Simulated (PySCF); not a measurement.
Consider C$_{4}$H$_{3}$F$_{5}$O.

The calculation's input:

```
{"job": {"kind": "uv", "xc": "PBE0", "basis": "def2-SVPD", "nstates": 8, "ntriplets": 3}, "charge": 0, "multiplicity": 1}
F     -2.577964     1.377189    -0.459808
C     -2.182172     0.089195    -0.391801
F     -2.675023    -0.517799    -1.474728
O     -0.826023     0.006137    -0.417219
C     -0.165170    -0.175429     0.752612
C      1.160100    -0.173960     0.820274
C      2.024665     0.048150    -0.385053
F      1.783049    -0.829413    -1.368742
F      3.323999    -0.073439    -0.075898
F      1.871937     1.270942    -0.914443
H     -2.645447    -0.357621     0.510543
H     -0.773636    -0.332493     1.636861
H      1.677298    -0.330971     1.749672
```

Launched as:

```sh
OMP_NUM_THREADS=1 python probes_run.py task.json out
```

Geometry: GFN2-xTB.

Method: PySCF, PBE0/def2-SVPD, SCF density, gas phase.

Q: What will maps of the electron density and electron localisation function show?

A: C–C (1.33 Å): the density is about 2.3 e/Å³ at the midpoint; the ELF peaks at about 0.95 between the atoms: a multiple bond.
C–F (1.34 Å): ρ is about 2.4 e/Å³ halfway, with its minimum of 1.9 e/Å³ about 0.5 Å from C; the ELF peaks at about 0.85 between the atoms (a polar covalent bond).
C–O (1.36 Å): ρ at the midpoint is about 2.3 e/Å³, with its minimum of 1.9 e/Å³ about 0.5 Å from C; the ELF peaks at about 0.90 between the atoms (a polar covalent bond).
C–H (1.08 Å): ρ at the midpoint is about 2 e/Å³; the ELF climbs to about 1 towards the hydrogen, as it does in any bond to H (an ordinary covalent bond to hydrogen).

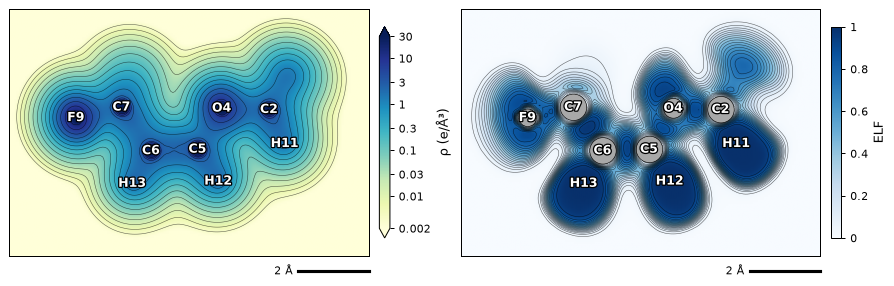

Computed electron density and electron localisation function on the plane of atoms O4, C5 and C6, in this order. Grey discs cover the atomic cores in the ELF map. 

Time and hardware: the TDDFT PBE0/def2-SVPD run behind this (13 atoms in its input) took 1.9 min (wall time) on one thread of Arm Neoverse N1, with a peak memory of 0.97 GiB. The host was shared with other jobs.
